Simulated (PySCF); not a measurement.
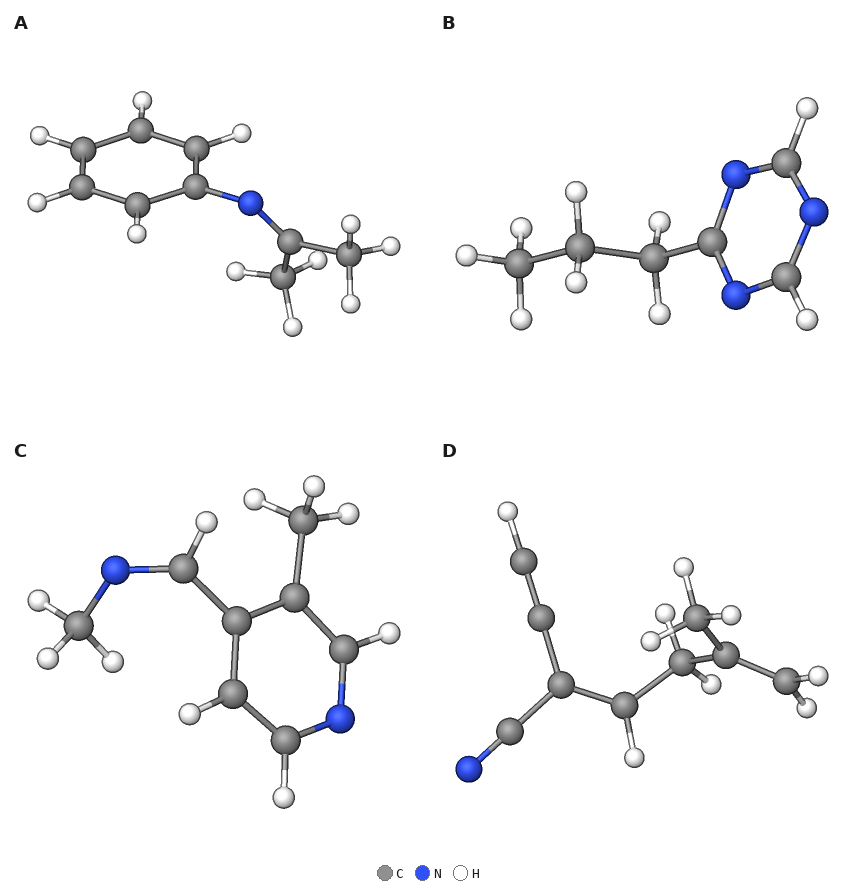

Source: calculation with PySCF.

**Which panel belongs to which SMILES?**
(1) C/N=C\c1ccncc1C
(2) CCCc1ncncn1
(3) C#C/C(C#N)=C\CC(=C)C
(4) CC(C)=Nc1ccccc1

A is (4), B is (2), C is (1), D is (3).

Run times: 4 timed runs behind this (inputs of 18 to 21 atoms) took 68 s to 4.4 min of wall time each, on one thread (processor not recorded).
